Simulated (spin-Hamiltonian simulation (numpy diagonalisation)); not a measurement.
# EPR spectrum of a nitrogen-centred radical

A spin Hamiltonian for a nitrogen-centred radical, solved numerically at 9.3 GHz and averaged over a powder, gives this EPR spectrum. It is a simulation with set parameters, not a fit to a sample.

Parameters: spin S = 1/2; g⊥ = 2.0056 and g∥ = 2.0022; A(¹⁴N) = 4.61, 12.5 and 103 MHz along x, y and z; one neighbouring C atom with an isotropic coupling of 32.4 MHz and a dipolar one of 8.00 MHz to ¹³C; line width 0.2 mT from peak to peak.

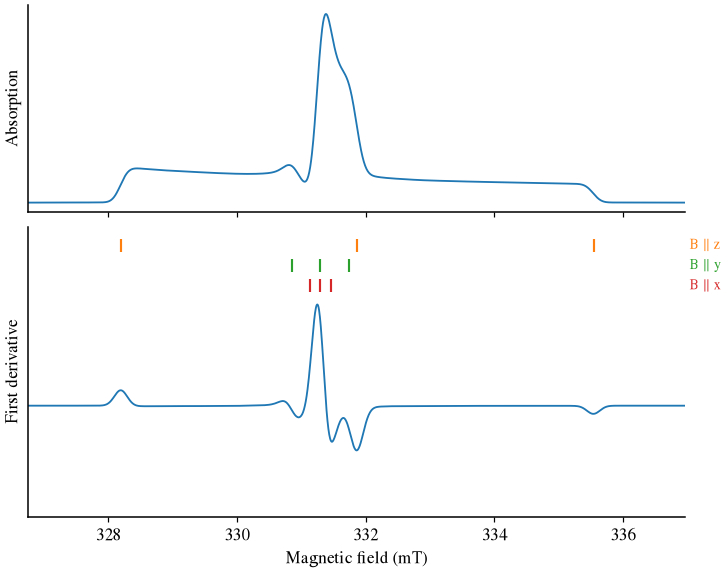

The marks above the curve show where single crystallites absorb with the field along the named axis, the nucleus included.

## Questions

1. How do the three marks for a field along z give the size of the hyperfine constant?

## Answers

1. They run from 328.2 to 335.5 mT, 3.68 mT a step. With g = 2.002, |A| = g μ_B ΔB / h = 103 MHz.
